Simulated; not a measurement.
Single-point calculation of MgO

System: MgO (4 atoms in the cell).
Method: DFT r2SCAN, scalar-relativistic, plane waves, PAW, no spin polarisation.

The structure was built on a prototype by a generator; it need not be a known phase. Figures and captions count atoms from 1; the log counts them from 0 in places.

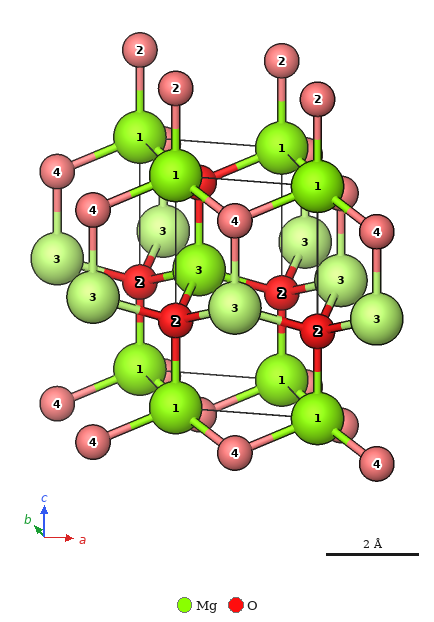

**Figure 1.** The structure as given in the input (ball-and-stick view of the cell of the calculation, seen slightly off an axis; neighbours outside the cell are drawn fainter; atoms are numbered from 1 in the order of the input). Near neighbours in the crystal (not all of them lie inside the picture): Mg has 4 O at 1.97 Å; O has 4 Mg at 1.97 Å.

## The input
```yaml
crystal:
  lattice:
    - [3.220009, 0.0, 0.0]
    - [-1.610005, 2.78861, 0.0]
    - [0.0, 0.0, 5.258253]
  atoms:
    - { symbol: Mg, position: [0.0, 0.0, 0.0] }
    - { symbol: O, position: [0.0, 0.0, 0.375] }
    - { symbol: Mg, position: [0.33333333, 0.66666667, 0.5] }
    - { symbol: O, position: [0.33333333, 0.66666667, 0.875] }
basis:
  ecutwfc: 500
kpoints:
  mp_grid: { grid: [6, 6, 4] }
hamiltonian:
  xc: r2scan
scf:
  occupations: { method: gaussian, width: 0.1 }
output:
  forces: true
  stress: true
  eigenvalues: true
```

Hardware: 4 threads of Arm Neoverse V2, 24 GiB of memory available, shared host.

Run as:
```bash
dft run input.yaml --threads 4 --pin off --max-ram 12288MiB --backend cpu --events-out ev --progress --plain --runs-dir out
```

## Log
```
Engine: dft, aarch64-unknown-linux-gnu
Pseudopotentials: kind: paw
Pseudopotential: Mg, paw, valence charge 10, recommended cutoff 500 eV (meta_gga), Mg.paw
Pseudopotential: O, paw, valence charge 6, recommended cutoff 500 eV (meta_gga), O.paw
Functional definition: r2SCAN
  parameter k0 = 0.174
  parameter k1 = 0.065
  parameter a1 = 4.9479
  exchange = r2scan_x(k0 = k0, k1 = k1, a1 = a1)
  correlation = r2scan_c
Crystal: 4 atoms, lattice volume = 47.216 Å³
Basis set: ecut = 500 eV, 1189 PW (Γ), exchange–correlation on 96×96×160 points (64 copies of the dense FFT grid, shifted against one another)
Bands: 20, of which v1, the nominal top of the filled ones, is band 16 counted from 1 (15 counted from 0)
Symmetry: 12 space group operations
Space group: P63mc (ITA 186), of the structure as read, at distance tolerance 3.6e-5 Å
k-points: 21 of 144 (time reversal used)
Non-local potential: Mg, projectors of the file, l = 0: 3, l = 1: 2, l = 2: 1
Non-local potential: O, projectors of the file, l = 0: 2, l = 1: 2, l = 2: 1
PAW form: soft (Blöchl's): semilocal exchange-correlation on the pseudo side does not see the compensation charge
PAW frozen core: Mg, regenerated for the run's functional (the file was generated under x = pbe(κ = 0.804, μ = 0.2195149727645171), c = pbe(β = 0.06672455060314922))
PAW frozen core: O, regenerated for the run's functional (the file was generated under x = pbe(κ = 0.804, μ = 0.2195149727645171), c = pbe(β = 0.06672455060314922))
PAW one-centre angular grid: Mg, 302 points (default); XC on 224 Gauss nodes
PAW one-centre angular grid: O, 302 points (default); XC on 160 Gauss nodes
Initial density: superposition of atomic densities (neutral atoms: chi_scale 0, normalization atom), corrected by the library's trained network
Initial wavefunctions: pseudopotential atomic-orbital guess
Functional: x = r2scan, c = r2scan; τ floored in thin density (d = 2e-4 eV/Å³)
SCF iter   1: F=—  HF=-4996.079540 eV  |F-HF|=—  |Δ(HF+E_count)|=         —  Δρ=8.42e-3  dr2=1.70e-2  dr2_τ=1.34e-1  ethr=1.77e-3  ⟨swp⟩=5.0  Hψ=1995  notcnv=0
preconditioner: auto → Resta (q_TF=auto, 2.557 Å⁻¹)  ε∞=3.0  [insulator: Δε(μ)=4.512 eV  Ē_g=15.319 eV  σ=0.100 eV  W_gap=1.00  n_scr=22 (ndim 8)  ℏωp=21.6 eV  f_vac=0.028  D(μ)=0.00/eV (n_scr^D=0)  ε∞_Penn≈3.0]
SCF iter   2: F=—  HF=-4996.179287 eV  |F-HF|=—  |Δ(HF+E_count)|=   9.97e-2  Δρ=4.24e-3  dr2=4.54e-3  dr2_τ=3.29e-4  ethr=5.32e-5  ⟨swp⟩=2.0  Hψ=1008  notcnv=0
SCF iter   3: F=—  HF=-4996.179221 eV  |F-HF|=—  |Δ(HF+E_count)|=   6.54e-5  Δρ=1.15e-3  dr2=2.72e-4  dr2_τ=2.88e-5  ethr=1.42e-5  ⟨swp⟩=2.1  Hψ=758  notcnv=0
SCF iter   4: F=—  HF=-4996.179254 eV  |F-HF|=—  |Δ(HF+E_count)|=   3.27e-5  Δρ=3.08e-4  dr2=4.81e-5  dr2_τ=5.67e-6  ethr=8.51e-7  ⟨swp⟩=2.0  Hψ=541  notcnv=0
SCF iter   5: F=—  HF=-4996.179242 eV  |F-HF|=—  |Δ(HF+E_count)|=   1.20e-5  Δρ=8.94e-5  dr2=2.61e-6  dr2_τ=3.26e-7  ethr=1.50e-7  ⟨swp⟩=2.0  Hψ=577  notcnv=0
SCF iter   6: F=—  HF=-4996.179243 eV  |F-HF|=—  |Δ(HF+E_count)|=   1.54e-6  Δρ=2.11e-5  dr2=1.25e-7  dr2_τ=1.11e-8  ethr=8.15e-9  ⟨swp⟩=3.0  Hψ=724  notcnv=0
SCF iter   7: F=-4996.179243 eV  HF=-4996.179243 eV  |F-HF|=1.55e-11  |Δ(HF+E_count)|=   4.09e-8  Δρ=4.69e-6  dr2=1.01e-8  dr2_τ=3.77e-10  ethr=3.13e-10  ⟨swp⟩=4.0  Hψ=1254  notcnv=0
SCF 1 converged in 7 iterations: F = -4996.179243 eV  dr2 = 1.01e-8
  greatest PAW one-centre occupation: 1.000 electrons in one spin orbital (limit 2), on the Mg atom at site 2 (counted from 0), in its partial waves of l = 0
```

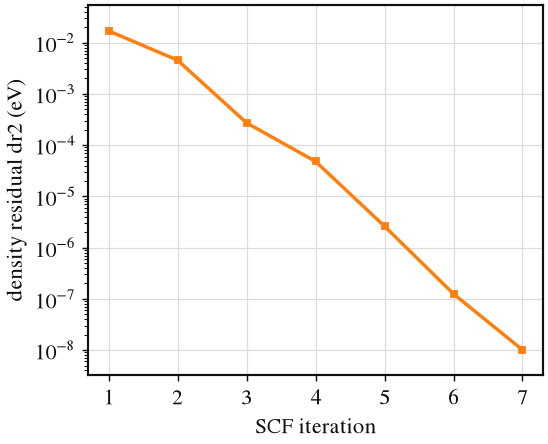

**Figure 2.** Convergence of the self-consistent field: density residual dr2 against the SCF iteration. The residual falls at every step.

```
SCF converged after 7 iterations
Free energy (F): -4996.179243 eV
Harris-Foulkes:  -4996.179243 eV  (|F-HF|=1.55e-11)
Internal energy: -4996.179243 eV  (E = F + TS)
E sigma→0 (E₀):  -4996.179243 eV
Fermi energy:    6.536496 eV
--- Per-component energies (eV) ---
  E_band       = -707.218568
  E_kinetic    = 510.152432
  E_local      = -3736.463429  (includes V_loc(G=0)·N_el)
  E_nonlocal   = 285.579434
  E_hartree    = 1333.934315
  E_xc         = -204.957311
  E_vxc        = -296.337308  (∫ρ·V_xc dr)
  E_paw        = -911.302568  (= ΣΔE_a)
  E_vpaw       = -157.606770  (= ΣTr[D̂ρ^β])
  E_aug_tail   = 0.001968  (compensation charges beyond the density's cutoff)
  E_vtau       = 19.585766  (kinetic-family band-sum trace: ∫τ·v_τ [+ j·A + Jᵃ·Aᵃ] dr)
  E_ewald      = -2273.007787
  E_core_change = -0.116298  (= ΣΔE_core)
  E_smearing   = -0.000000  (= −TS)
  E_closure    = 0.000000  (closes the sum)
  Σ components = -4996.179243   (vs F -4996.179243, Δ=0.00e0)
--- Forces (eV/Å), atoms counted from 1 ---
  atom   1  Mg     0.00000000     0.00000000    -0.16197815
  atom   2  O     -0.00000000     0.00000000     0.16196397
  atom   3  Mg    -0.00000000    -0.00000000    -0.16197815
  atom   4  O      0.00000000    -0.00000000     0.16196397
  max |Σ_I F_I| component: 2.84e-5 eV/Å
--- Stress (GPa, compression-positive) ---
        1.860549      -0.000000       0.000000
        0.000000       1.860549       0.000000
        0.000000       0.000000      -2.023655
  P = ⅓ Tr σ = 0.5658 GPa (5.658 kbar)
--- Band table (eV; the first three rows and the last of 21) ---
  k-point 0: bands = ["-69.7469", "-69.7438", "-34.8877", "-34.8529", "-34.8529", "-34.8467", "-34.8467", "-34.8426", "-12.5740", "-11.8874", "1.2321", "4.0976", "4.0976", "4.2980", "4.3075", "4.3075", "8.7639", "13.9647", "15.2574", "20.3667"]
  k-point 1: bands = ["-69.7465", "-69.7443", "-34.8811", "-34.8520", "-34.8520", "-34.8493", "-34.8476", "-34.8476", "-12.4788", "-11.9937", "1.5622", "3.6296", "4.1274", "4.1274", "4.2759", "4.2759", "9.5673", "12.8296", "16.4265", "20.4212"]
  k-point 2: bands = ["-69.7454", "-69.7454", "-34.8653", "-34.8653", "-34.8498", "-34.8498", "-34.8498", "-34.8498", "-12.2417", "-12.2417", "2.4612", "2.4612", "4.2008", "4.2008", "4.2008", "4.2008", "11.1634", "11.1634", "18.3034", "18.3034"]
  k-point 20: bands = ["-69.7431", "-69.7431", "-34.8864", "-34.8864", "-34.8689", "-34.8689", "-34.8526", "-34.8526", "-11.7331", "-11.7331", "2.1389", "2.1389", "2.5137", "2.5137", "4.0493", "4.0493", "13.7942", "13.7942", "15.3367", "15.3367"]
```

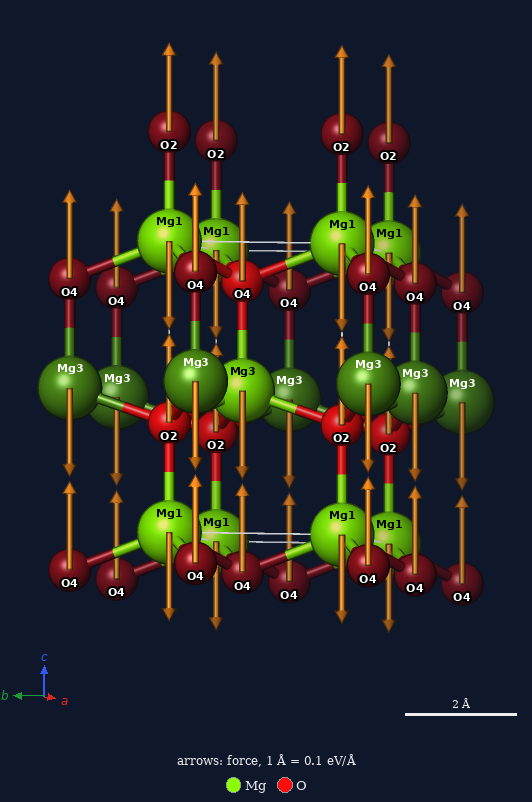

**Figure 3.** Forces on the atoms as orange arrows (ball-and-stick view of the cell of the calculation, seen at an oblique angle; neighbours outside the cell are drawn fainter; atoms are numbered from 1 in the order of the input). The largest act on Mg1, Mg3 (0.16 eV/Å); O2, O4 (0.16 eV/Å). The geometry is not a stationary point of this energy.

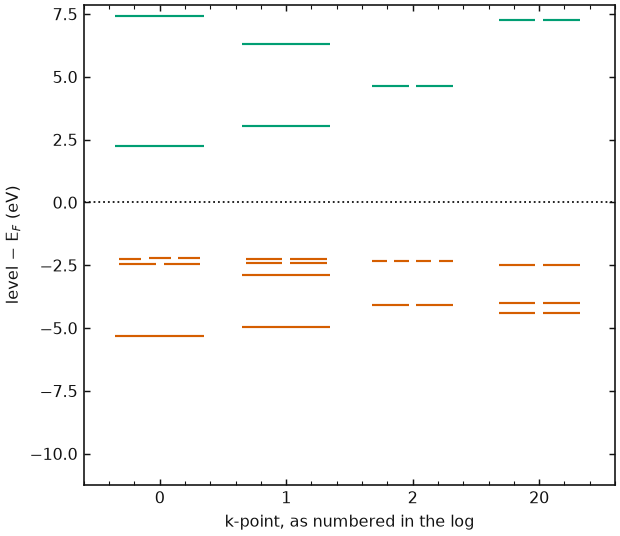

**Figure 4.** Kohn–Sham levels near the Fermi level (dotted) at the few k-points that the log prints; levels within 0.02 eV of each other stand side by side. Among these points the highest filled and lowest empty levels are 4.46 eV apart, which is the gap on the mesh.

## Summary

- outcome: converged
- space group (tolerance 0.01 Å): P6₃mc (186)
- electrons treated: 32
- free energy: −4996.1792 eV
- Fermi energy: 6.536 eV
- gap on the k-point mesh: 4.46 eV
- pressure: 0.57 GPa
- largest force (length of the vector): 0.162 eV/Å
- wall time: 1.3 s (CPU time 4.5 s)
- peak memory: 0.39 GiB
